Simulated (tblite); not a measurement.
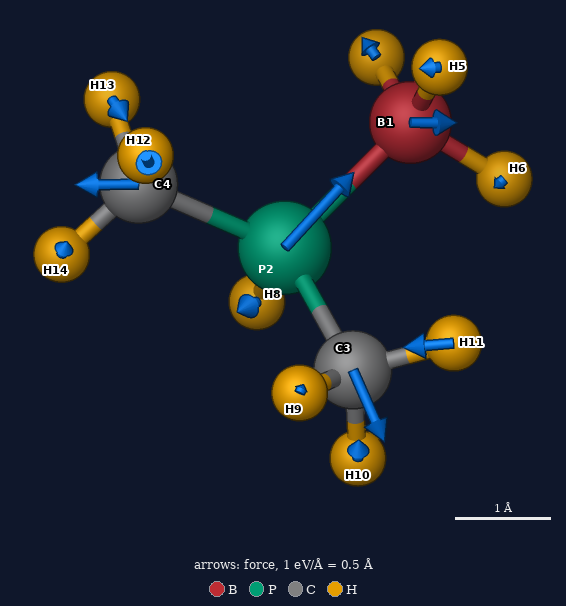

Starting geometry of C2H10BP with the computed forces as blue arrows. Style: ball-and-stick. Shown at a tilt.

Method: GFN2-xTB geometry optimisation, gas phase (tblite 0.8.0). 

Q: What follows when this structure is relaxed?

A: It isn't relaxed: the largest force vector, on the P atom, is 2.26 eV/Å. The final displacements have little in common with the starting forces (cosine between the two patterns 0.23). Over 107 geometry steps the energy falls by 11.6 kcal/mol. The largest move after the best rigid fit is that of an H atom, 1.06 Å. By element the largest moves are H 1.06 Å, B 0.21 Å, P 0.14 Å, C 0.13 Å. Near-neighbour distances that change, for instance: C–P 1.794 → 1.832 Å, C–H 1.125 → 1.090 Å, B–P 1.886 → 1.914 Å, B–H 1.215 → 1.191 Å. Among the angles between lasting bonds that change: B–P–H 107.9° → 120.7°, P–B–H 114.0° → 102.7°, C–P–C 113.3° → 102.7°. Among other motions, groups turn about C–P by about 55°. The run took 0.45 s on 1 thread of Arm Neoverse V1, on a shared host.
